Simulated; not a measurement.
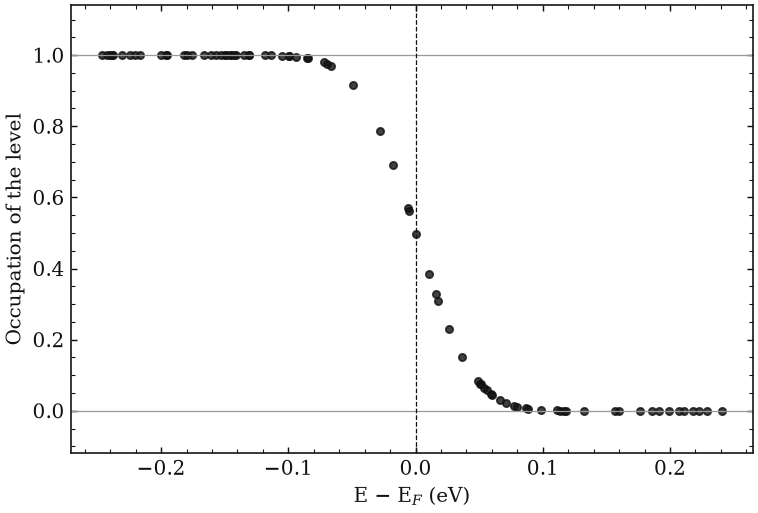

Occupations of the one-electron levels of the k mesh against their energy, from a run on PrSi2, space group Cmmm, 3 atoms in the cell, with the program.

Name the smearing function and its width.

Gaussian smearing with a width of 0.05 eV. The occupations stay between 0 and 1 and die off fast, as an error function; the slope at the Fermi level is 1/(√π × width).

Cost: the run behind this (3 atoms in its input) took 23 s of wall time on 2 threads of Arm Neoverse V2, with a peak memory of 0.54 GiB. The host was shared with other jobs. The program was a development build.
